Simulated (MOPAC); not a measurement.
## Run report: C2H6FNSi, property calculation

System: C2H6FNSi.
Method: AM1, closed shell, COSMO solvent water (MOPAC 23.2.5).

The geometry was optimised with AM1.

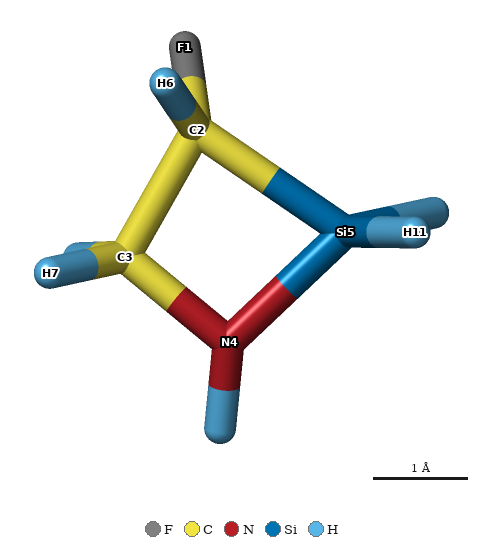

The structure (stick view, seen on its broad side; atoms are numbered from 1 in the order of the input).

Input file (run.mop)
```
AM1 DENSITY EPS=78.4 SINGLET 1SCF PI ENPART AUX(PRECISION=9) THREADS=1
C2H6FNSi

F     -0.354436 +1     1.953934 +1     0.863236 +1
C      0.387112 +1     0.946597 +1     0.302427 +1
C      0.126840 +1    -0.454870 +1     0.967842 +1
N     -0.302616 +1    -1.184347 +1    -0.199116 +1
Si    -0.284868 +1     0.137163 +1    -1.310084 +1
H      1.467692 +1     1.218993 +1     0.339050 +1
H      1.056112 +1    -0.879920 +1     1.432206 +1
H     -0.656111 +1    -0.386733 +1     1.771013 +1
H     -0.773860 +1    -2.034210 +1    -0.090483 +1
H     -1.556510 +1     0.664466 +1    -1.786891 +1
H      0.640799 +1     0.042084 +1    -2.430186 +1
```

Launched with:
```bash
mopac run.mop
```

Log
```
MOPAC v23.2.5
AM1 CALCULATION RESULTS

 *  AM1        - The AM1 Hamiltonian to be used
 *  SINGLET    - SPIN STATE DEFINED AS A SINGLET
 *  EPS=78.4   - USE COSMO IMPLICIT SOLVATION MODEL
 *  1SCF       - DO 1 SCF AND THEN STOP
 *  THREADS=1  - MULTI-THREADING NOT USED
 *  AUX        - OUTPUT AUXILIARY INFORMATION
 *  ENPART     - ENERGY TO BE PARTITIONED INTO COMPONENTS
 *  DENSITY    - FINAL DENSITY MATRIX TO BE PRINTED
 *  PI         - BONDS MATRIX, SPLIT INTO SIGMA-PI-DELL COMPONENTS, TO BE PRINTED
AM1 DENSITY EPS=78.4 SINGLET 1SCF PI ENPART AUX(PRECISION=9) THREADS=1
 C2H6FNSi

   ATOM   CHEMICAL          X               Y               Z
  NUMBER   SYMBOL      (ANGSTROMS)     (ANGSTROMS)     (ANGSTROMS)

     1       F         -0.35443600  *   1.95393400  *   0.86323600  *
     2       C          0.38711200  *   0.94659700  *   0.30242700  *
     3       C          0.12684000  *  -0.45487000  *   0.96784200  *
     4       N         -0.30261600  *  -1.18434700  *  -0.19911600  *
     5      Si         -0.28486800  *   0.13716300  *  -1.31008400  *
     6       H          1.46769200  *   1.21899300  *   0.33905000  *
     7       H          1.05611200  *  -0.87992000  *   1.43220600  *
     8       H         -0.65611100  *  -0.38673300  *   1.77101300  *
     9       H         -0.77386000  *  -2.03421000  *  -0.09048300  *
    10       H         -1.55651000  *   0.66446600  *  -1.78689100  *
    11       H          0.64079900  *   0.04208400  *  -2.43018600  *

          CARTESIAN COORDINATES

    NO.       ATOM           X           Y           Z

     1         F         -0.3544      1.9539      0.8632
     2         C          0.3871      0.9466      0.3024
     3         C          0.1268     -0.4549      0.9678
     4         N         -0.3026     -1.1843     -0.1991
     5        Si         -0.2849      0.1372     -1.3101
     6         H          1.4677      1.2190      0.3391
     7         H          1.0561     -0.8799      1.4322
     8         H         -0.6561     -0.3867      1.7710
     9         H         -0.7739     -2.0342     -0.0905
    10         H         -1.5565      0.6645     -1.7869
    11         H          0.6408      0.0421     -2.4302

           Empirical Formula: C2 H6 N F Si  =    11 atoms

      MOLECULAR POINT GROUP   :   C1

 SINGLET STATE CALCULATION

      RHF CALCULATION, NO. OF DOUBLY OCCUPIED LEVELS = 15

 -------------------------------------------------------------------------------
 AM1 DENSITY EPS=78.4 SINGLET 1SCF PI ENPART AUX(PRECISION=9) THREADS=1
 C2H6FNSi

     1SCF WAS SPECIFIED, SO BFGS WAS NOT USED
     SCF FIELD WAS ACHIEVED

                              AM1 CALCULATION

          FINAL HEAT OF FORMATION =        -47.67402 KCAL/MOL =    -199.46810 KJ/MOL
          VAN DER WAALS AREA      =        122.19 SQUARE ANGSTROMS

          DIELECTRIC ENERGY       =         -0.17647 EV
          COSMO AREA              =        122.19 SQUARE ANGSTROMS
          COSMO VOLUME            =        113.87 CUBIC ANGSTROMS

          IONIZATION POTENTIAL    =          9.375439 EV
          HOMO LUMO ENERGIES (EV) =         -9.375  0.668
          NO. OF FILLED LEVELS    =         15
          MOLECULAR WEIGHT        =         91.1600         POINT GROUP:  C1

          MOLECULAR DIMENSIONS (Angstroms)

            Atom       Atom       Distance
            H    10    H     7     4.42420
            F     1    H     9     4.09729
            H     8    H    11     3.61586

          SCF CALCULATIONS        =          2

          WALL-CLOCK TIME         =      0.012 SECONDS
          COMPUTATION TIME        =      0.010 SECONDS

   ATOM   CHEMICAL          X               Y               Z
  NUMBER   SYMBOL      (ANGSTROMS)     (ANGSTROMS)     (ANGSTROMS)

     1       F         -0.35443600  *   1.95393400  *   0.86323600  *
     2       C          0.38711200  *   0.94659700  *   0.30242700  *
     3       C          0.12684000  *  -0.45487000  *   0.96784200  *
     4       N         -0.30261600  *  -1.18434700  *  -0.19911600  *
     5      Si         -0.28486800  *   0.13716300  *  -1.31008400  *
     6       H          1.46769200  *   1.21899300  *   0.33905000  *
     7       H          1.05611200  *  -0.87992000  *   1.43220600  *
     8       H         -0.65611100  *  -0.38673300  *   1.77101300  *
     9       H         -0.77386000  *  -2.03421000  *  -0.09048300  *
    10       H         -1.55651000  *   0.66446600  *  -1.78689100  *
    11       H          0.64079900  *   0.04208400  *  -2.43018600  *

                             CARTESIAN COORDINATES

   1    F       -0.354436000     1.953934000     0.863236000
   2    C        0.387112000     0.946597000     0.302427000
   3    C        0.126840000    -0.454870000     0.967842000
   4    N       -0.302616000    -1.184347000    -0.199116000
   5   Si       -0.284868000     0.137163000    -1.310084000
   6    H        1.467692000     1.218993000     0.339050000
   7    H        1.056112000    -0.879920000     1.432206000
   8    H       -0.656111000    -0.386733000     1.771013000
   9    H       -0.773860000    -2.034210000    -0.090483000
  10    H       -1.556510000     0.664466000    -1.786891000
  11    H        0.640799000     0.042084000    -2.430186000

           Empirical Formula: C2 H6 N F Si  =    11 atoms

      MOLECULAR POINT GROUP   :   C1

                  EIGENVALUES
 -49.01798 -36.18522 -27.80140 -22.62843 -18.22573 -17.33928 -16.13666 -15.35002
 -14.84600 -14.22191 -13.39412 -12.37960 -11.59875 -10.44430  -9.37544   0.66822
   1.67715   1.83032   2.07316   3.46409   4.07526   4.26354   4.69349   4.94513
   5.05560   6.67690

              NET ATOMIC CHARGES AND DIPOLE CONTRIBUTIONS

  ATOM NO.   TYPE          CHARGE      No. of ELECS.   s-Pop       p-Pop
    1          F          -0.180088        7.1801     1.91748     5.26261
    2          C          -0.286076        4.2861     1.28976     2.99632
    3          C          -0.070530        4.0705     1.23411     2.83642
    4          N          -0.676302        5.6763     1.52731     4.14899
    5         Si           1.191239        2.8088     0.81939     1.98937
    6          H           0.116951        0.8830     0.88305
    7          H           0.090597        0.9094     0.90940
    8          H           0.082583        0.9174     0.91742
    9          H           0.218570        0.7814     0.78143
   10          H          -0.249326        1.2493     1.24933
   11          H          -0.237618        1.2376     1.23762
 DIPOLE           X         Y         Z       TOTAL
 POINT-CHG.     0.429    -1.036    -2.005     2.297
 HYBRID        -0.230    -0.403     1.056     1.154
 SUM            0.198    -1.439    -0.949     1.735

                     DENSITY MATRIX IS

               S  F  1   PX  F  1   PY  F  1   PZ  F  1    S  C  2   PX  C  2
 ------------------------------------------------------------------------------
  S  F    1   1.917481
 PX  F    1  -0.125835   1.785988
 PY  F    1   0.172818   0.266244   1.608882
 PZ  F    1   0.092573   0.146943  -0.194192   1.867736
  S  C    2   0.094750   0.219189  -0.300021  -0.140447   1.289758
 PX  C    2  -0.160833  -0.150863   0.382710   0.204354   0.036974   0.992945
 PY  C    2   0.216787   0.375827  -0.354560  -0.301017  -0.073500   0.111815
 PZ  C    2   0.138966   0.205421  -0.318685  -0.028392  -0.162765   0.114493
  S  C    3  -0.003067   0.010298   0.075211  -0.050070   0.171537  -0.069195
 PX  C    3   0.013099   0.004865   0.010382  -0.017247   0.070029   0.058044
 PY  C    3   0.000736   0.003195   0.107628  -0.052298   0.381218  -0.131541
 PZ  C    3  -0.008227  -0.005062  -0.039838   0.029290  -0.148159   0.044889
  S  N    4   0.008802   0.011435  -0.026645  -0.015062  -0.052139   0.030725
 PX  N    4   0.007587   0.007686  -0.019302  -0.008799  -0.005820  -0.003822
 PY  N    4   0.005799   0.012273  -0.014811  -0.007909  -0.064875   0.025536
 PZ  N    4  -0.000393   0.007783  -0.022563   0.012800  -0.018107   0.011171
  S Si    5   0.002672   0.015372   0.012448   0.078373   0.201713  -0.136569
 PX Si    5   0.002999   0.020012   0.024082   0.062000   0.170973  -0.022195
 PY Si    5   0.027415   0.006367   0.017286   0.050170   0.269506  -0.150395
 PZ Si    5   0.030093   0.000859   0.000059   0.067729   0.310422  -0.170365
  S  H    6   0.009154  -0.131637  -0.008226  -0.001087   0.509312   0.795926
  S  H    7   0.011260   0.013742  -0.049530  -0.006809  -0.035969   0.019932
  S  H    8  -0.006197  -0.028496   0.016618   0.028696  -0.010526  -0.000828
  S  H    9  -0.003454  -0.005648   0.033561   0.013893   0.084830  -0.044808
  S  H   10  -0.006866  -0.005675   0.019985   0.010819   0.009471   0.014495
  S  H   11   0.020152  -0.004971  -0.030734  -0.032537  -0.010872  -0.002406

              PY  C  2   PZ  C  2    S  C  3   PX  C  3   PY  C  3   PZ  C  3
 ------------------------------------------------------------------------------
 PY  C    2   0.865001
 PZ  C    2  -0.031203   1.138372
  S  C    3  -0.336963   0.255071   1.234109
 PX  C    3  -0.127102   0.071452   0.016525   1.008646
 PY  C    3  -0.527971   0.394493   0.015949  -0.042807   0.899704
 PZ  C    3   0.266727  -0.124585   0.066544  -0.027809  -0.046391   0.928072
  S  N    4   0.040730   0.009462   0.143168  -0.121454  -0.230994  -0.311682
 PX  N    4  -0.014302  -0.006645   0.112815   0.088489  -0.134250  -0.184596
 PY  N    4   0.025043  -0.001153   0.168797  -0.138243  -0.093048  -0.290303
 PZ  N    4   0.016809  -0.003533   0.366684  -0.241382  -0.403844  -0.484326
  S Si    5  -0.040972  -0.368961  -0.011416   0.010358  -0.008845   0.041337
 PX Si    5  -0.042283  -0.247856   0.002775   0.006037  -0.039295  -0.014534
 PY Si    5  -0.027912  -0.392409  -0.016443  -0.047933  -0.115426  -0.061334
 PZ Si    5  -0.076326  -0.414103   0.047589  -0.004686  -0.006202  -0.002458
  S  H    6   0.230546   0.075989  -0.025141  -0.009024  -0.046676   0.019751
  S  H    7   0.041333  -0.045392   0.511577   0.698127  -0.333678   0.300946
  S  H    8   0.070825  -0.029520   0.505410  -0.613079   0.035710   0.566418
  S  H    9  -0.076891  -0.017121  -0.005004   0.023786   0.037658   0.062018
  S  H   10  -0.001073   0.040146   0.025912   0.007576  -0.005482  -0.031028
  S  H   11  -0.009997   0.036064   0.042592  -0.023218   0.002641  -0.044157

               S  N  4   PX  N  4   PY  N  4   PZ  N  4    S Si  5   PX Si  5
 ------------------------------------------------------------------------------
  S  N    4   1.527314
 PX  N    4   0.096451   1.721786
 PY  N    4  -0.011441  -0.273899   1.250194
 PZ  N    4  -0.138904  -0.149719  -0.004586   1.177007
  S Si    5   0.211067  -0.058171   0.257174  -0.306161   0.819391
 PX Si    5  -0.025036   0.259401  -0.097002   0.001614  -0.007440   0.736344
 PY Si    5  -0.406731   0.029902  -0.270370   0.437425   0.053663  -0.042538
 PZ Si    5   0.215216  -0.081984   0.252625  -0.160834  -0.066630  -0.018084
  S  H    6   0.032398  -0.017733   0.034928   0.023763  -0.040229   0.003202
  S  H    7  -0.045059  -0.108880   0.023687  -0.021527   0.062692  -0.009753
  S  H    8  -0.009196   0.095650  -0.060255  -0.072064   0.034156   0.024607
  S  H    9   0.489846  -0.405935  -0.701729   0.122268  -0.058410  -0.010963
  S  H   10   0.017710   0.145835  -0.060416  -0.005817   0.512885  -0.700765
  S  H   11  -0.023493  -0.114490   0.042252   0.054050   0.522787   0.509397

              PY Si  5   PZ Si  5    S  H  6    S  H  7    S  H  8    S  H  9
 ------------------------------------------------------------------------------
 PY Si    5   0.553783
 PZ Si    5   0.012550   0.699243
  S  H    6  -0.036639  -0.043445   0.883049
  S  H    7  -0.026138   0.063426  -0.021727   0.909403
  S  H    8  -0.025221   0.029883   0.048062  -0.086454   0.917417
  S  H    9   0.083922  -0.055359  -0.031149   0.026239  -0.018380   0.781430
  S  H   10   0.278853  -0.262767   0.044096  -0.014309   0.013894  -0.003993
  S  H   11  -0.067364  -0.610297  -0.005655   0.005839  -0.012147   0.042927

               S  H 10    S  H 11
 ------------------------------
  S  H   10   1.249326
  S  H   11  -0.071092   1.237618

          ATOMIC ORBITAL ELECTRON POPULATIONS

     Atom    s        px        py        pz
    1  F   1.91748   1.78599   1.60888   1.86774
    2  C   1.28976   0.99294   0.86500   1.13837
    3  C   1.23411   1.00865   0.89970   0.92807
    4  N   1.52731   1.72179   1.25019   1.17701
    5 Si   0.81939   0.73634   0.55378   0.69924
    6  H   0.88305
    7  H   0.90940
    8  H   0.91742
    9  H   0.78143
   10  H   1.24933
   11  H   1.23762

          SIGMA-PI BOND-ORDER MATRIX

                 S-SIGMA    P-SIGMA      P-PI     S-SIGMA    P-SIGMA      P-PI
                  F  1       F  1       F  1       C  2       C  2       C  2
------------------------------------------------------------------------------
 S-SIGMA  F  1   0.103958
 P-SIGMA  F  1   0.000000   0.881256
   P-PI   F  1   0.000000   0.000000   0.062615
 S-SIGMA  C  2   0.008978   0.157211   0.000571   0.882778
 P-SIGMA  C  2   0.091906   0.670569   0.000086   0.000000   2.729986
   P-PI   C  2   0.000269   0.000710   0.041757   0.000000   0.000000   0.146161
 S-SIGMA  C  3   0.000009   0.005447   0.002823   0.029425   0.176016   0.007377
 P-SIGMA  C  3   0.000002   0.010941   0.002524   0.171300   0.540516   0.013624
   P-PI   C  3   0.000238   0.002160   0.001603   0.000883   0.000340   0.010510
 S-SIGMA  N  4   0.000077   0.000915   0.000153   0.002718   0.002412   0.000280
 P-SIGMA  N  4   0.000028   0.000446   0.000200   0.004348   0.000766   0.000386
   P-PI   N  4   0.000064   0.000588   0.000442   0.000223   0.000758   0.000054
 S-SIGMA Si  5   0.000007   0.004585   0.001948   0.040688   0.139803   0.016659
 P-SIGMA Si  5   0.001647   0.004900   0.002051   0.187456   0.376591   0.035195
   P-PI  Si  5   0.000019   0.004148   0.001170   0.010772   0.024265   0.011374
 S-SIGMA  H  6   0.000084   0.013156   0.004241   0.259399   0.689207   0.003217
 S-SIGMA  H  7   0.000127   0.002349   0.000340   0.001294   0.002543   0.001623
 S-SIGMA  H  8   0.000038   0.000003   0.001909   0.000111   0.003732   0.002156
 S-SIGMA  H  9   0.000012   0.001233   0.000118   0.007196   0.007982   0.000231
 S-SIGMA  H 10   0.000047   0.000224   0.000325   0.000090   0.001519   0.000304
 S-SIGMA  H 11   0.000406   0.001672   0.000355   0.000118   0.000973   0.000434

                 S-SIGMA    P-SIGMA      P-PI     S-SIGMA    P-SIGMA      P-PI
                  C  3       C  3       C  3       N  4       N  4       N  4
------------------------------------------------------------------------------
 S-SIGMA  C  3   0.940238
 P-SIGMA  C  3   0.000000   2.885952
   P-PI   C  3   0.000000   0.000000   0.084269
 S-SIGMA  N  4   0.020497   0.164315   0.000941   0.693212
 P-SIGMA  N  4   0.172918   0.579756   0.001473   0.000000   1.950109
   P-PI   N  4   0.002759   0.007830   0.038842   0.000000   0.000000   0.211344
 S-SIGMA Si  5   0.000130   0.001882   0.000012   0.044549   0.154644   0.008613
 P-SIGMA Si  5   0.002492   0.000054   0.000377   0.202551   0.319016   0.016503
   P-PI  Si  5   0.000051   0.001412   0.019397   0.009824   0.012123   0.090801
 S-SIGMA  H  6   0.000632   0.002109   0.000541   0.001050   0.000464   0.001635
 S-SIGMA  H  7   0.261711   0.686997   0.002295   0.002030   0.006722   0.006157
 S-SIGMA  H  8   0.255440   0.695845   0.002125   0.000085   0.010793   0.007180
 S-SIGMA  H  9   0.000025   0.004852   0.000978   0.239949   0.670950   0.001206
 S-SIGMA  H 10   0.000671   0.000380   0.000670   0.000314   0.010838   0.014114
 S-SIGMA  H 11   0.001814   0.001612   0.000884   0.000552   0.004239   0.013575

                 S-SIGMA    P-SIGMA      P-PI     S-SIGMA    S-SIGMA    S-SIGMA
                 Si  5      Si  5      Si  5       H  6       H  7       H  8
------------------------------------------------------------------------------
 S-SIGMA Si  5   0.960006
 P-SIGMA Si  5   0.000000   2.438031
   P-PI  Si  5   0.000000   0.000000   0.190927
 S-SIGMA  H  6   0.001618   0.001604   0.001636   0.986322
 S-SIGMA  H  7   0.003930   0.003394   0.001408   0.000472   0.991792
 S-SIGMA  H  8   0.001167   0.000933   0.001201   0.002310   0.007474   0.993180
 S-SIGMA  H  9   0.003412   0.009272   0.000956   0.000970   0.000688   0.000338
 S-SIGMA  H 10   0.263051   0.637758   0.000120   0.001944   0.000205   0.000193
 S-SIGMA  H 11   0.273306   0.636236   0.000250   0.000032   0.000034   0.000148

                 S-SIGMA    S-SIGMA    S-SIGMA
                  H  9       H 10       H 11
------------------------------------------
 S-SIGMA  H  9   0.952227
 S-SIGMA  H 10   0.000016   0.937837
 S-SIGMA  H 11   0.001843   0.005054   0.943538

            For more detail of energy partitioning, add keyword 'LARGE'

                    Total contribution from hydrogen bonds:         0.000 disp.:    0.000 Tot:     0.000 kcal/mol

***  SUMMARY OF ENERGY PARTITION  ***
 ---------------------------------------
     ONE-CENTER TERMS

 ELECTRON-NUCLEAR  (ONE-ELECTRON)        -1675.8012 EV
 ELECTRON-ELECTRON (TWO-ELECTRON)          696.2048 EV

 TOTAL OF ONE-CENTER TERMS                -979.5964 EV
 ---------------------------------------
     TWO-CENTER TERMS

 RESONANCE ENERGY                         -119.1297 EV
 EXCHANGE ENERGY                           -54.6499 EV

 EXCHANGE + RESONANCE ENERGY:             -173.7796 EV

 ELECTRON-ELECTRON REPULSION              2174.5778 EV
 ELECTRON-NUCLEAR ATTRACTION             -4412.7954 EV
 NUCLEAR-NUCLEAR REPULSION                2277.1959 EV

 TOTAL ELECTROSTATIC INTERACTION            38.9783 EV

 GRAND TOTAL OF TWO-CENTER TERMS          -134.8013 EV
 ---------------------------------------
 ETOT (EONE + ETWO)                      -1114.3977 EV

 *                    *
 * JOB ENDED NORMALLY *
 *                    *

 TOTAL JOB TIME:             0.02 SECONDS

 == MOPAC DONE ==
```

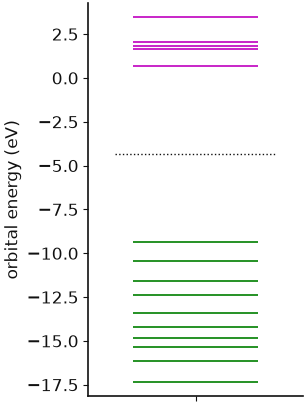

Orbital energies near the frontier; the dotted line parts filled from empty levels, and levels within 0.02 eV of each other stand side by side. Highest filled −9.38 eV, lowest empty 0.67 eV, 10.05 eV apart.

Summary

| quantity | value |
| --- | --- |
| outcome | converged |
| heat of formation | −47.67 kcal/mol |
| basis functions | 26 |
| HOMO | −9.38 eV |
| LUMO | 0.67 eV |
| dipole moment | 1.73 D |
| hardware | 1 thread of Intel Xeon @ 3.00GHz (Skylake/Cascade Lake), 64 GiB of memory available, shared host |
| peak memory | 0.12 GiB |

Notes

MOPAC's energies along a path are heats of formation.
